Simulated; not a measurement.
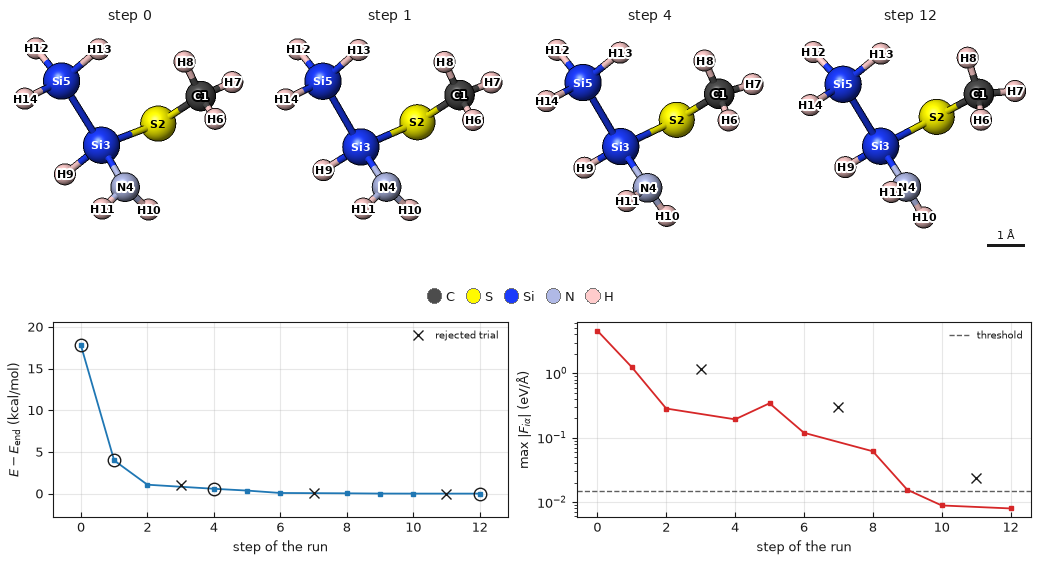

Frames of a relaxation of CH₉NSSi₂, marked on the history of the run. The picture is a ball-and-stick view, seen at a tilt.

The run was meant to prepare an end point of a later path (inversion) calculation, from a guessed geometry; whether the relaxed structure still is that end point isn't judged here.

Method: RKS PBE0-D4/def2-SVP. Set-up: no spin polarisation; force threshold 0.015 eV/Å; at most 40 steps.

### What happens along the run?

The largest move after the best rigid fit is that of H11, 0.65 Å. By element the largest moves are H 0.65 Å, S 0.25 Å, Si 0.23 Å, N 0.12 Å, C 0.08 Å. Some distances before and after: C1–S2 1.747 → 1.824 Å, Si3–N4 1.658 → 1.731 Å, N4–H11 0.947 → 1.013 Å, Si5–H14 1.443 → 1.499 Å. Bond angles that change, for instance: Si3–N4–H10 106.8° → 120.7°, N4–Si3–H9 103.4° → 116.5°, N4–Si3–Si5 115.3° → 106.9°. Among other motions, groups turn about C1–S2 by about 20°. After 9 accepted moves (12 points after the start) the energy has fallen by 17.8 kcal/mol. Largest force component: 4.6 eV/Å at the start, 0.008 eV/Å at the end. The line search rejected the trial steps at points 3, 7, 11 of the run, counted from 0. The forces were under the threshold at step 10 (counted from 0), but the run went on from there. From step 0 to 1: H9 moves most (0.20 Å), energy −13.8 kcal/mol. From step 1 to 4: H11 moves most (0.29 Å), energy −3.40 kcal/mol. From step 4 to 12: H11 moves most (0.29 Å), energy −0.58 kcal/mol.

```csv
step,"E − E(0), kcal/mol","largest force component, eV/Å",note
0,0.00,4.5908,
1,-13.79,1.2467,
2,-16.70,0.2836,
3,-16.69,1.1633,rejected
4,-17.19,0.1926,
5,-17.40,0.3419,
6,-17.69,0.1191,
7,-17.69,0.2960,rejected
8,-17.73,0.0615,
9,-17.76,0.0155,
10,-17.77,0.0089,
11,-17.76,0.0234,rejected
12,-17.77,0.0080,
```

Time and hardware: the PBE0-D4/def2-SVP relaxation behind this (14 atoms in its input) needed 44 s (wall time) on 2 threads of Intel Xeon Platinum 8488C (Sapphire Rapids), with a peak memory of 0.34 GiB. Command: `dft run input.yaml --threads 2 --pin off --max-ram 3072MiB --backend cpu --events-out ev --progress --plain --runs-dir out`. The host was shared with other jobs. The program was a development build.
